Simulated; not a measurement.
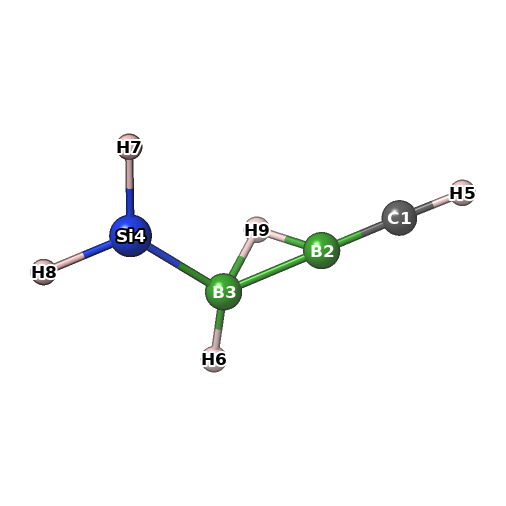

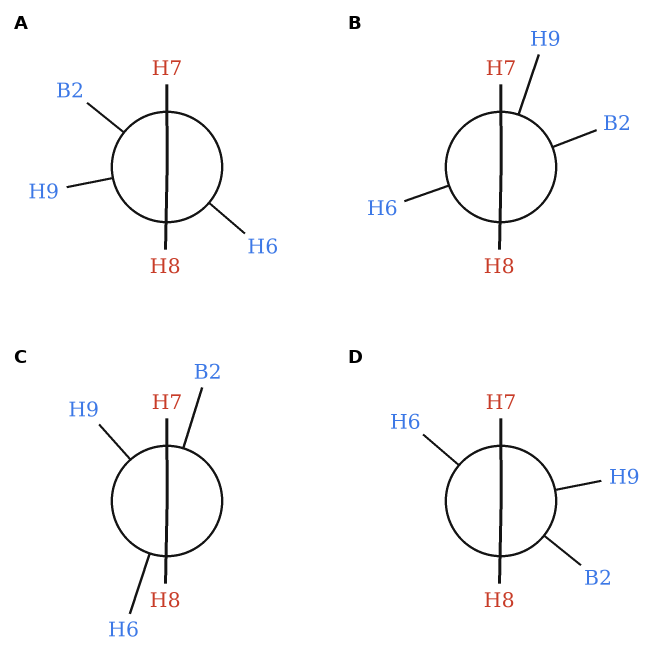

Depth is shown by fading: the farther an atom, the more it takes the colour of the background. Bonds that would overlap in a projection are set slightly apart. State: charge −1, singlet. The computed structure is the end point of a PBE0-D4/def2-TZVPD optimisation. No frequency run is at hand to confirm it as a minimum.

Q: Which Newman projection shows the view along Si4–B3, with Si4 in front?

A: C. The torsion angle H7–Si4–B3–B2 is 9°, synperiplanar (eclipsed).

Run time: the PBE0-D4/def2-TZVPD run behind this (9 atoms in its input) needed 36 s on 2 threads of Intel Xeon Platinum 8488C. The host was shared, so the time is rough. The program was a development build.
